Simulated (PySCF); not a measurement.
C₄H₄GeO₂: core-level calculation

System: C₄H₄GeO₂, SMILES O=CC(=O)C#[C][GeH3].
Method: delta-SCF UKS SCAN, pcX-2 on the ionised atom, pcseg-1 elsewhere, non-relativistic (PySCF 2.14.0).

It belongs to a series of runs on one base structure; here: no relativity. Figures and captions count atoms from 1; the log counts them from 0 in places.

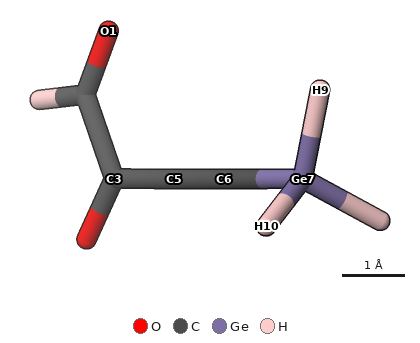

Figure 1. The structure as given in the input (stick view, seen at a tilt; atoms are numbered from 1 in the order of the input). Sticks mark near contacts.

### Input file
```
{"job": {"kind": "xps", "x2c": false}, "charge": 0, "multiplicity": 1}
O     -2.392714     1.206956    -0.243643
C     -2.450429     0.082770    -0.648083
C     -1.275151    -0.898669    -0.623449
O     -1.439442    -2.017668    -1.050627
C     -0.031856    -0.404100    -0.080263
C      1.016075     0.020006     0.378142
Ge     2.654052     0.687910     1.096742
H     -3.367567    -0.380310    -1.089377
H      2.429281     2.134911     1.546462
H      3.039874    -0.203759     2.281875
H      3.712030     0.613799    -0.008776
```

The first line tells a small driver script what to run in PySCF; the rest is the geometry in Å.

Launched with:
```bash
OMP_NUM_THREADS=1 python <driver script> task.json out
```

### Log
```
ground state, core basis on atom 0 (O), 162 functions
  cycle   1  E = -2381.54049141  |g| = 1.05e+00
  cycle   2  E = -2380.36407562  |g| = 2.64e+00
  cycle   3  E = -2381.74127829  |g| = 2.31e-01
  cycle   4  E = -2381.75090426  |g| = 1.33e-01
  cycle   5  E = -2381.75470636  |g| = 7.72e-02
  cycle   6  E = -2381.75590112  |g| = 2.50e-02
  cycle   7  E = -2381.75601979  |g| = 6.83e-03
  cycle   8  E = -2381.75603021  |g| = 1.66e-03
  cycle   9  E = -2381.75603040  |g| = 1.64e-03
  cycle  10  E = -2381.75603436  |g| = 1.57e-04
  E(ground) = -2381.89672999 Eh
hole in O 1s of atom 0
[... 206 cycles left out ...]
  cycle   7  E = -2371.04567462  |g| = 9.01e-02
  cycle   8  E = -2371.04961612  |g| = 4.31e-02
  cycle   9  E = -2371.05056515  |g| = 1.52e-02
  cycle  10  E = -2371.05086541  |g| = 1.49e-02
  cycle  11  E = -2371.05104356  |g| = 8.14e-03
  cycle  12  E = -2371.05120139  |g| = 4.69e-03
  cycle  13  E = -2371.05123986  |g| = 3.19e-03
  cycle  14  E = -2371.05125787  |g| = 1.14e-03
  cycle  15  E = -2371.05126211  |g| = 7.17e-04
  cycle  16  E = -2371.05126474  |g| = 4.50e-04
  E(ion) = -2371.19335941 Eh   <S^2> = 0.8877   hole on atom = 1.000   binding energy = 290.760 eV
```

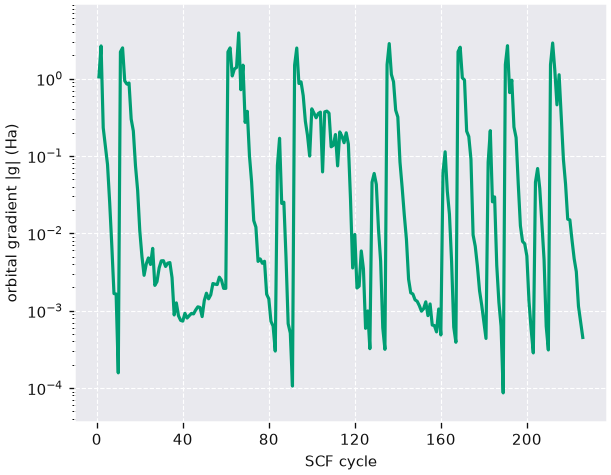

Figure 2. Convergence of the self-consistent field: orbital gradient |g| against the SCF cycle. All cycles printed in the log are drawn one after another.

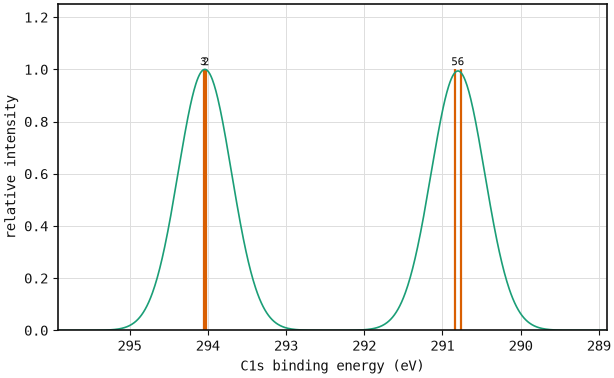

Figure 3. C1s binding energies by ΔSCF of the atoms computed, labelled by atom number, with a Gaussian envelope of 0.8 eV full width. They run from 290.76 eV (atom 6) to 294.05 eV (atom 3).

### Summary

| quantity | value |
| --- | --- |
| outcome | converged |
| hardware | 1 CPU thread, shared host |
| wall time | 71 s |
| peak memory | 0.52 GiB |

### Notes

The core-hole state is spin-contaminated.

Hardware: one thread of Arm Neoverse V2. The machine was shared with other jobs.
